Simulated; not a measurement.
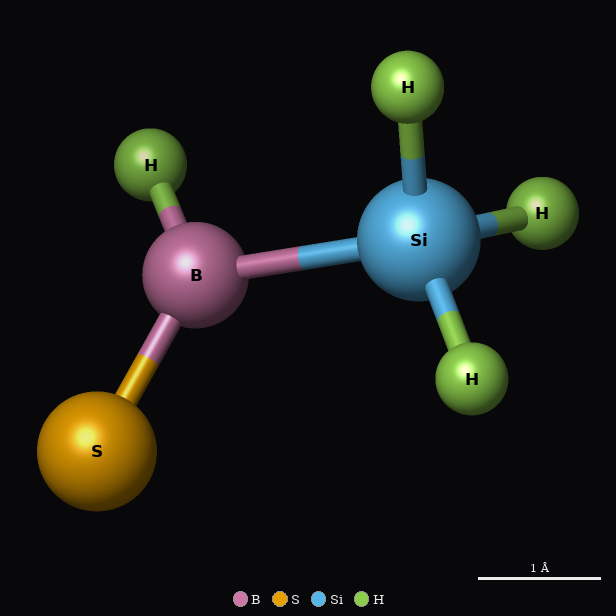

Source: calculation with the program.

Every bond is drawn as one stick, whatever its order.

The species is neutral and a spin doublet.

Description:

Formula BH4SSi. It is an open-shell species. Coordination: 1 B trigonal planar; 1 Si tetrahedral.

Time and hardware: the run behind this (7 atoms in its input) took 33 s on 2 threads of Arm Neoverse N1. The host was shared with other jobs. The program was a development build.
